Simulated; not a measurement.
# States layer by layer in five layers of Mg₂Ge(111)

The density of states of five layers of Mg₂Ge(111), projected onto the atoms of each layer (PBEsol, 12 × 12 k-points in the plane). Symbols along the top name the layers, the dashed line is the valence edge. The brightest or darkest 1 % of values share one colour.

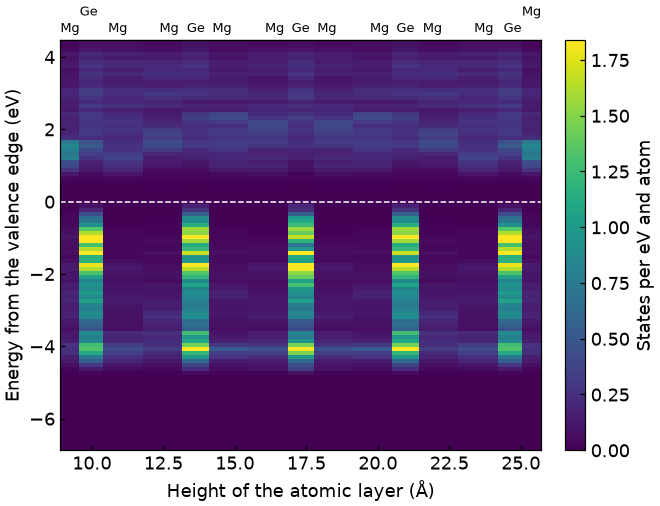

On this mesh of k-points the gap is 0.31 eV, and no layer has states in it. In the top 1 eV of the valence band the Ge layers at 13.6, 17.3 and 21.0 Å have the most states per atom (0.90 per eV), in the lowest 1 eV of the conduction band the Mg layers at 9.2 and 25.4 Å (0.23). Only some of the empty bands were computed, so the map stops below the last of them and may lack states near its top.

Cost of the run (relaxation of atoms and DOS, PBEsol, Mg2Ge, 15 atoms, k-mesh 12×12×1, cutoff 420 eV): 4.1 min of wall time on 4 threads of Arm Neoverse V1, shared host.
